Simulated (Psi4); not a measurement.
**B3LYP/6-31G(d) (Cartesian functions) run of C6H5N3 (SMILES c1ccc2[nH]nnc2c1)**

What is the vertical ionisation energy of C6H5N3 at B3LYP/6-31G* (Cartesian functions)? 

The results are computed with Psi4 1.11.

## Step 1: The system as given

The species is C6H5N3 (14 atoms), meant as a singlet with charge 0. As SMILES, `c1ccc2[nH]nnc2c1`. The coordinates come from a PBE0-D4/def2-TZVP relaxation.

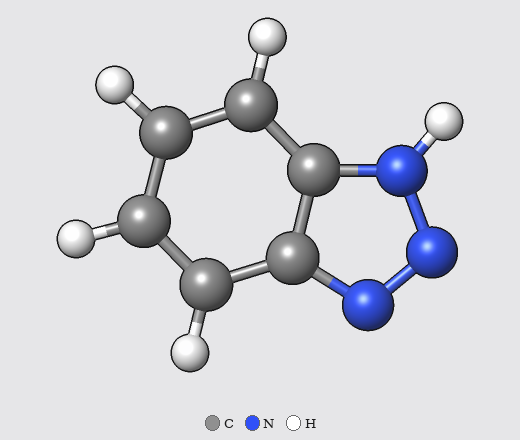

Viewed from a chosen angle; carbon grey, nitrogen blue, hydrogen white.

## Step 2: Energy and gradient at B3LYP/6-31G(d) (Cartesian functions)

File calc.dat:

```
memory 2200 MB

molecule geom {
  0 1
  C
  C 1 1.407642
  C 2 1.377684 1 122.07183
  C 3 1.393756 2 116.14075 1 0.00026
  N 4 1.354919 3 134.74471 2 -179.99963
  N 5 1.343605 4 110.99317 3 -179.99927
  N 6 1.278085 5 109.1353 4 -0.0009
  C 7 1.371955 6 108.53293 5 0.00026
  C 1 1.376228 2 121.49832 3 -0.00095
  H 1 1.083411 9 119.69665 8 -179.99897
  H 2 1.083832 3 119.09804 4 179.99931
  H 3 1.083043 2 121.51294 11 -0.00072
  H 5 1.004864 6 119.07891 7 -179.99837
  H 9 1.082827 1 122.08076 10 0.00021
  units angstrom
  symmetry c1
}

set globals {
  basis                6-31G*
  puream               false
  e_convergence        1e-09
  d_convergence        1e-08
  scf_type             pk
  dft_radial_points    99
  dft_spherical_points 590
}

E, wfn = gradient("b3lyp", return_wfn=True)
oeprop(wfn, "LOWDIN_CHARGES", "DIPOLE", "WIBERG_LOWDIN_INDICES", title="B3LYP")
```

On the command line:

```bash
$ psi4 -n 1 calc.dat calc.out
```

calc.out:

```text
[...]
  Running in c1 symmetry.
[...]
  Nuclear repulsion =  409.047006080333347
[...]
  Multiplicity = 1
[...]
  Nalpha       = 31
  Nbeta        = 31
[...]
    Number of basis functions: 145
[...]
   @RKS iter   1:  -395.52122617035917    2.80567e-01   5.47777e-03 DIIS/ADIIS
[...]
   @RKS iter  13:  -395.86584320616595   -9.72022e-12   9.23807e-09 DIIS
[...]
    Orbital Energies [Eh]
    ---------------------
    Doubly Occupied:
       1A    -14.419631     2A    -14.399561     3A    -14.353429
       4A    -10.237890     5A    -10.214322     6A    -10.208616
       7A    -10.203640     8A    -10.201177     9A    -10.196924
      10A     -1.106741    11A     -0.913913    12A     -0.872478
      13A     -0.781313    14A     -0.761779    15A     -0.655750
      16A     -0.647828    17A     -0.625644    18A     -0.560084
      19A     -0.528089    20A     -0.476148    21A     -0.473054
      22A     -0.458061    23A     -0.451150    24A     -0.383141
      25A     -0.373633    26A     -0.363495    27A     -0.335336
      28A     -0.325568    29A     -0.265668    30A     -0.254693
      31A     -0.242595
[...]
  @RKS Final Energy:  -395.86584320616595
   => Energetics <=
    Nuclear Repulsion Energy =            409.0470060803333467
    One-Electron Energy =               -1345.1537788724094753
    Two-Electron Energy =                 584.8843108916273650
    DFT Exchange-Correlation Energy =     -44.6433813057171633
    Empirical Dispersion Energy =           0.0000000000000000
    VV10 Nonlocal Energy =                  0.0000000000000000
    Total Energy =                       -395.8658432061658914
[...]
  -Total Gradient:
     Atom            X                  Y                   Z
    ------   -----------------  -----------------  -----------------
       1       -0.000001016296    -0.006948275824     0.002696883391
       2        0.000001620519    -0.006936277756    -0.002413114321
       3       -0.000000129065     0.000548460286    -0.006901037244
       4        0.000001442773    -0.004725304334    -0.004178109523
       5       -0.000001286065    -0.000919649037    -0.011384517442
       6        0.000000632721     0.021897601805    -0.000296163313
       7        0.000000173917    -0.001299308123     0.016775043495
       8       -0.000002530244    -0.000903727682     0.002797243018
       9        0.000001742202     0.000250538202     0.006924106779
      10       -0.000000402429    -0.001793026956     0.000979285188
      11       -0.000000422432    -0.001752651910    -0.000988154513
      12        0.000000015554     0.000157013810    -0.002006941879
[...]
 Multipole Moments:
 ------------------------------------------------------------------------------------
     Multipole            Electronic (a.u.)      Nuclear  (a.u.)        Total (a.u.)
 ------------------------------------------------------------------------------------
 L = 1.  Multiply by 2.5417464519 to convert [e a0] to [Debye]
 Dipole X            :          0.0000239           -0.0000303           -0.0000064
 Dipole Y            :         -4.8277157            5.7469960            0.9192803
 Dipole Z            :         -0.5582436            1.8329423            1.2746987
 Magnitude           :                                                    1.5716021
[...]
```

Run time: 48 s. Hardware: 1 thread of AMD EPYC 9R45 (Zen 5), shared host; peak memory 1.3 GiB.

## Step 3: The doublet cation: a single-point energy at UB3LYP/6-31G(d) (Cartesian functions)

File calc.dat:

```
memory 2.2 GB

molecule molecule1 {
  1 2
  C     -0.379890    -1.702040    -0.661110
  C      0.924140    -1.497560    -0.172080
  C      1.330740    -0.286120     0.342800
  C      0.375500     0.728760     0.352340
  N      0.361870     2.022000     0.756260
  N     -0.840950     2.580800     0.541220
  N     -1.617780     1.713310     0.014440
  C     -0.924550     0.538340    -0.130950
  C     -1.318490    -0.695620    -0.648810
  H     -0.643040    -2.676600    -1.054510
  H      1.628790    -2.320500    -0.202590
  H      2.336470    -0.138800     0.716680
  H      1.091280     2.576540     1.168810
  H     -2.324120    -0.842490    -1.022510
  symmetry c1
}

set globals {
  basis 6-31G*
  reference uks
  puream false
  e_convergence 1e-09
  d_convergence 1e-08
  scf_type pk
  dft_radial_points 99
  dft_spherical_points 590
  maxiter 100
}

e, wfn = energy("b3lyp", return_wfn=True)
oeprop(wfn, "WIBERG_LOWDIN_INDICES", "QUADRUPOLE", "DIPOLE", title="B3LYP")
print_variables()
```

On the command line:

```bash
$ psi4 -n 1 calc.dat calc.out
```

calc.out:

```text
[...]
  Running in c1 symmetry.
[...]
  Nuclear repulsion =  409.046974599031330
[...]
  Multiplicity = 2
[...]
  Nalpha       = 31
  Nbeta        = 30
[...]
    Number of basis functions: 145
[...]
   @UKS iter   1:  -395.32448533553736    4.77307e-01   4.40366e-03 ADIIS/DIIS
[...]
   @UKS iter  21:  -395.54585641550307   -9.60654e-12   8.80610e-09 DIIS
[...]
   @S^2 Observed:                7.673210927E-01
[...]
    Orbital Energies [Eh]
    ---------------------
    Alpha Occupied:
       1A    -14.649980     2A    -14.603435     3A    -14.573538
       4A    -10.455017     5A    -10.449133     6A    -10.442076
       7A    -10.427216     8A    -10.425981     9A    -10.414792
      10A     -1.322624    11A     -1.131790    12A     -1.098278
      13A     -0.997479    14A     -0.991654    15A     -0.870865
      16A     -0.861040    17A     -0.842039    18A     -0.775171
      19A     -0.742059    20A     -0.691815    21A     -0.691251
      22A     -0.672571    23A     -0.665439    24A     -0.594644
      25A     -0.587818    26A     -0.583677    27A     -0.549010
      28A     -0.535778    29A     -0.478174    30A     -0.467535
      31A     -0.463634
[...]
  @UKS Final Energy:  -395.54585641550307
   => Energetics <=
    Nuclear Repulsion Energy =            409.0469745990313299
    One-Electron Energy =               -1331.8164744768328092
    Two-Electron Energy =                 571.5911625435277301
    DFT Exchange-Correlation Energy =     -44.3675190812292470
    Empirical Dispersion Energy =           0.0000000000000000
    VV10 Nonlocal Energy =                  0.0000000000000000
    Total Energy =                       -395.5458564155030672
  UHF NO Occupations:
  HONO-2 :   29  A 1.9981338
  HONO-1 :   30  A 1.9957472
[...]
 Multipole Moments:
 ------------------------------------------------------------------------------------
     Multipole            Electronic (a.u.)      Nuclear  (a.u.)        Total (a.u.)
 ------------------------------------------------------------------------------------
 L = 1.  Multiply by 2.5417464519 to convert [e a0] to [Debye]
 Dipole X            :         -1.4263589            3.0325052            1.6061462
 Dipole Y            :          3.7926927           -5.1742823           -1.3815896
 Dipole Z            :          0.7333452           -0.6468155            0.0865297
 Magnitude           :                                                    2.1203733
 L = 2.  Multiply by 1.3450342976 to convert [e a0^2] to [Debye ang]
 Quadrupole XX       :       -276.5806333          249.3663359          -27.2142974
 Quadrupole XY       :         93.7021478          -89.2316392            4.4705086
[...]
```

Wall time 86 s (1 thread of AMD EPYC 9R45 (Zen 5), shared host); peak memory 1.3 GiB.

## Step 4: Outcome

At B3LYP/6-31G* (Cartesian functions):

```
                                          quantity          value
                      singlet C6H5N3: total energy  -395.86584 Eh
                     singlet C6H5N3: dipole moment         3.99 D
                       singlet C6H5N3: HOMO energy       -6.60 eV
                       singlet C6H5N3: LUMO energy       -1.10 eV
                     singlet C6H5N3: HOMO–LUMO gap        5.50 eV
          singlet C6H5N3: largest force on an atom     1.126 eV/Å
                      doublet cation: total energy  -395.54586 Eh
doublet cation: HOMO energy (highest over α and β)      -12.62 eV
 doublet cation: LUMO energy (lowest over α and β)      -10.81 eV
                              doublet cation: ⟨S²⟩          0.767
vertical ionisation energy (to the doublet cation)       8.707 eV
```

The vertical ionisation energy comes to 8.71 eV (201 kcal/mol). The largest force (singlet C6H5N3) is 1.13 eV/Å: the shape isn't a stationary point for this species at this level. The negative HOMO energy of the first species, 6.60 eV, lies 2.11 eV below that difference.
